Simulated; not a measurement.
**Ligand exchange: C3H7ClMg + C3H8OSn → C3H8MgO + C3H7ClSn**

Species: C3H7ClMg `C[CH](C)[Mg][Cl]`, singlet; C3H8OSn `C[CH](C)[Sn][OH]`, singlet; C3H8MgO `C[CH](C)[Mg][OH]`, singlet; C3H7ClSn `C[CH](C)[Sn][Cl]`, singlet. The partners trade Cl for OH: Mg–Cl and Sn–OH bonds give way to Mg–OH and Sn–Cl.

Shapes, held fixed at every level: PBE0-D4/def2-TZVP. Flexible molecules stand in one conformer, not always the lowest. Programs: an electronic-structure code. The zero-point and thermal change to 298 K, harmonic and unscaled (PBE0-D4/def2-TZVP), is -1.0 kJ/mol.

```json
{"level": "SPW92/def2-TZVPP", "kind": "LDA", "ΔH(298 K) (kJ/mol)": "+8.6", "less CCSD(T)/def2-TZVPP": "-2.0", "core time (sum over the molecules)": "30 s"}
{"level": "B3LYP-D4/def2-TZVPP", "kind": "global hybrid", "ΔH(298 K) (kJ/mol)": "+5.2", "less CCSD(T)/def2-TZVPP": "-5.4", "core time (sum over the molecules)": "1.7 min"}
{"level": "BHLYP-D4/def2-TZVPP", "kind": "global hybrid", "ΔH(298 K) (kJ/mol)": "+2.9", "less CCSD(T)/def2-TZVPP": "-7.7", "core time (sum over the molecules)": "69 s"}
{"level": "r2SCAN0-D4/def2-TZVPP", "kind": "global hybrid", "ΔH(298 K) (kJ/mol)": "+7.9", "less CCSD(T)/def2-TZVPP": "-2.7", "core time (sum over the molecules)": "1.9 min"}
{"level": "MP2/def2-TZVPP", "kind": "perturbation theory", "ΔH(298 K) (kJ/mol)": "+5.6", "less CCSD(T)/def2-TZVPP": "-5.0", "core time (sum over the molecules)": "–"}
{"level": "CCSD(T)/def2-SVP", "kind": "coupled cluster or CI", "ΔH(298 K) (kJ/mol)": "+7.9", "less CCSD(T)/def2-TZVPP": "-2.7", "core time (sum over the molecules)": "3.5 min"}
{"level": "CCSD(T)/def2-TZVPP", "kind": "coupled cluster or CI", "ΔH(298 K) (kJ/mol)": "+10.6", "less CCSD(T)/def2-TZVPP": "0.0", "core time (sum over the molecules)": "1.8 h"}
```

The highest level, CCSD(T)/def2-TZVPP, gives ΔH(298 K) = +10.6 kJ/mol; the levels span +2.9 to +10.6. The column of differences is taken from that level and isn't an error. No measured value is set beside it here. For atoms past krypton def2 sets carry core potentials with scalar relativity. Outer-core shells of Mg, Sn are correlated in most correlated rows, in sets that cover them unevenly. Core time is wall time times threads, on shared x86 and Arm servers, and rough.

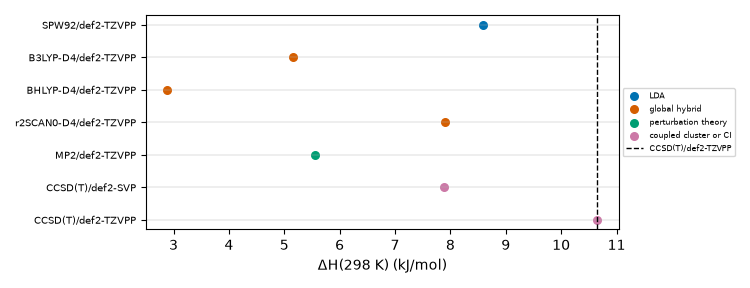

The values of the table, level by level.

Timing: 28 timed runs behind this (inputs of 12 to 13 atoms) took 1.2 s to 5.2 min of wall time each (median 4.6 s), on 4 to 8 threads of Arm Neoverse V1 or Arm Neoverse V2 (where recorded). For example: BHLYP-D4/def2-TZVPP single point (4 runs), 2.8 to 3 s each; B3LYP-D4/def2-TZVPP single point (4 runs), 4.1 to 4.3 s each; r2SCAN0-D4/def2-TZVPP single point (4 runs), 4.5 to 4.7 s each; CCSD(T)/def2-SVP single point (4 runs), 7.5 to 10 s each; PBE0-D4/def2-TZVP vibrational analysis (4 runs), 2.5 to 3.1 min each; CCSD(T)/def2-TZVPP single point (4 runs), 3.8 to 5.2 min each. The times give a sense of scale, and aren't a controlled comparison. Some hosts were shared, and the program was a development build.
